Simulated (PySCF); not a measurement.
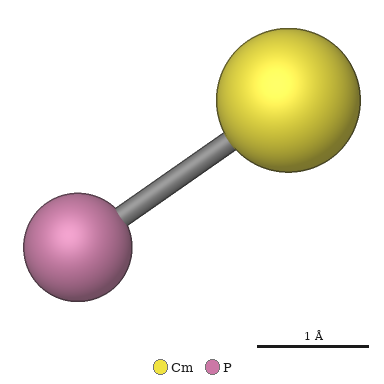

A diatomic species, drawn at its MP2/jorge-TZP-DKH (ROHF) bond length. State: neutral, octet. Singly occupied orbitals: π↑↑ δ↑↑ φ↑↑ σ↑. Program: PySCF 2.14.0; spin-free X2C-1e, Gaussian nucleus.

Give the equilibrium distance, the harmonic wavenumber and the dissociation energy to ground-configuration atoms with HF/jorge-TZP-DKH (ROHF); MP2/jorge-TZP-DKH (ROHF).

The species is CmP.

| level | r_e (Å) | ω_e (cm⁻¹) | D_e (eV) |
| --- | --- | --- | --- |
| HF/jorge-TZP-DKH (ROHF) | 2.358 | 461 | 1.70 |
| MP2/jorge-TZP-DKH (ROHF) | 2.349 | 413 | 5.05 |
